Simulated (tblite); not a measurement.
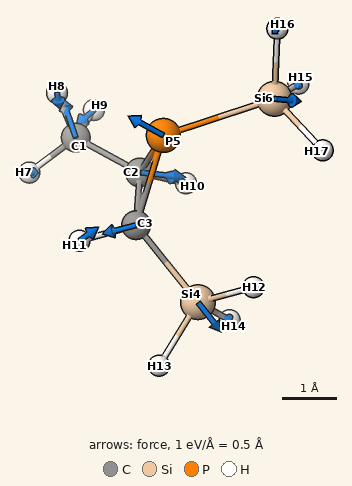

Starting geometry of C$_{3}$H$_{11}$PSi$_{2}$ with the computed forces as blue arrows. Style: ball-and-stick. Shown at a tilt.

These are results of GFN2-xTB geometry optimisation, gas phase in tblite, not measurements. 

What follows when this structure is relaxed?

Answer. It isn't relaxed: the largest force vector, on C2, is 1.76 eV/Å. The final displacements have little in common with the starting forces (cosine between the two patterns 0.16). After 145 geometry steps the energy has fallen by 66.8 kJ/mol. The largest move after the best rigid fit is that of H14, 1.21 Å. By element the largest moves are H 1.21 Å, P 0.33 Å, Si 0.32 Å, C 0.27 Å. Some distances before and after: P5–Si6 2.183 → 2.240 Å, C2–H10 1.131 → 1.087 Å, C3–Si4 1.843 → 1.887 Å, C1–H8 1.118 → 1.089 Å. Bond angles that change, for instance: C3–P5–Si6 123.9° → 104.8°, C2–P5–Si6 111.4° → 101.8°, P5–C3–H11 115.8° → 108.9°. Among other motions, torsion angles change about C3–Si4 by about 50°, C1–C2 by about 35°.

Time and hardware: the GFN2-xTB geometry optimisation behind this (17 atoms in its input) needed 3.8 s of wall time on one thread of Intel Xeon at 2.5 GHz, with a peak memory of 0.18 GiB. The host was shared with other jobs.
